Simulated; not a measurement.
# STM images of Mg(0001)-(2x2)-Gd, hcp site

Constant-current images of Mg(0001)-(2x2)-Gd, hcp site, simulated with PBE-D3(BJ), 12 × 12 k-points in the plane, at a sample bias of −0.4 V and +0.4 V. Heights count from the topmost atom.

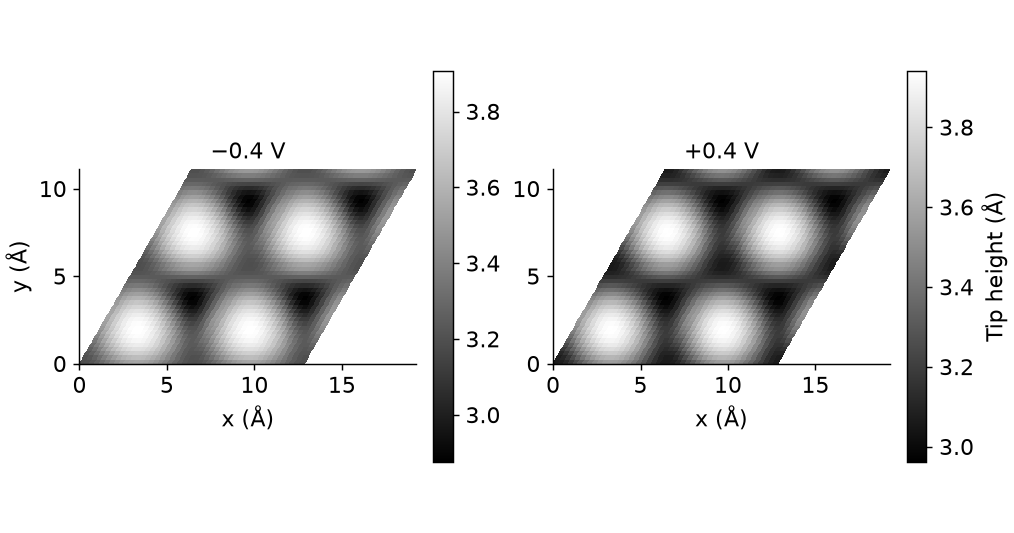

At −0.4 V, where electrons tunnel out of filled states of the sample, the tip stands highest over a Gd atom of the outermost layer, and its height varies by 1.03 Å. At +0.4 V, where electrons tunnel into empty states of the sample, the tip stands highest over a Gd atom of the outermost layer, and its height varies by 0.98 Å. Both polarities show the maximum at the same kind of site. The images rest on the density of states at the tip's centre (Tersoff–Hamann), without a real tip's shape or forces.

Measured cost: 5.4 min on 4 threads of Arm Neoverse V2, shared host (SCF and DOS, PBE-D3(BJ), spin-polarised, GdMg16, 17 atoms, k-mesh 12×12×1, cutoff 420 eV).
